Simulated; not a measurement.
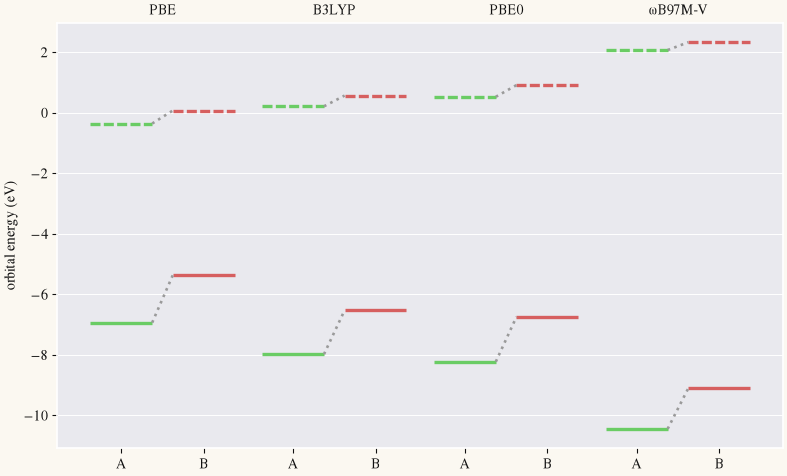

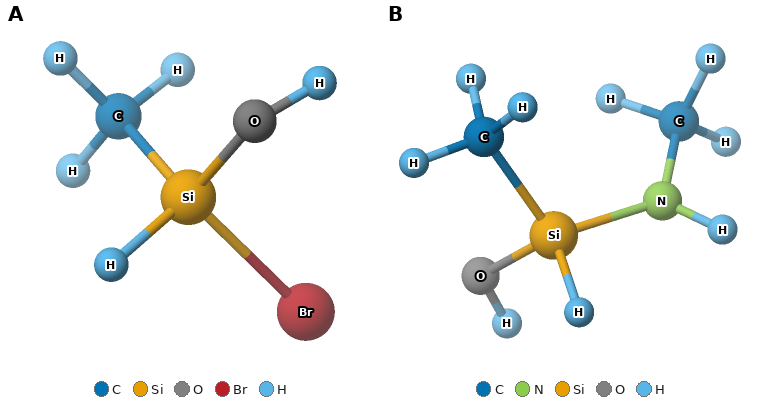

One change: A, CH₅BrOSi (SMILES C[Si@H](O)Br), becomes B, C₂H₉NOSi (SMILES CN[Si@@H](C)O). Br on Si is replaced by CH₄N (bound through N). HOMO (solid) and LUMO (dashed) computed in def2-TZVPP at PBE0-D4/def2-TZVP geometries, both minima by their frequencies, gas phase. Empty levels above zero depend strongly on the basis.

Q: What does the change do to HOMO and LUMO?

A: PBE: the HOMO rises by 1.57 eV, the LUMO rises by 0.43 eV, and the separation goes from 6.58 to 5.44 eV. B3LYP: the HOMO rises by 1.45 eV, the LUMO rises by 0.35 eV, and the separation goes from 8.19 to 7.09 eV. PBE0: the HOMO rises by 1.48 eV, the LUMO rises by 0.39 eV, and the separation goes from 8.75 to 7.66 eV. ωB97M-V: the HOMO rises by 1.34 eV, the LUMO rises by 0.26 eV, and the separation goes from 12.51 to 11.43 eV.

Q: Do the functionals agree on the effect?

A: They agree on the direction for both levels; the HOMO shift lies between 1.34 and 1.57 eV and the LUMO shift between 0.26 and 0.43 eV, while the separations themselves differ by up to 6.0 eV between functionals.

Caveats: one conformer of each flexible molecule.
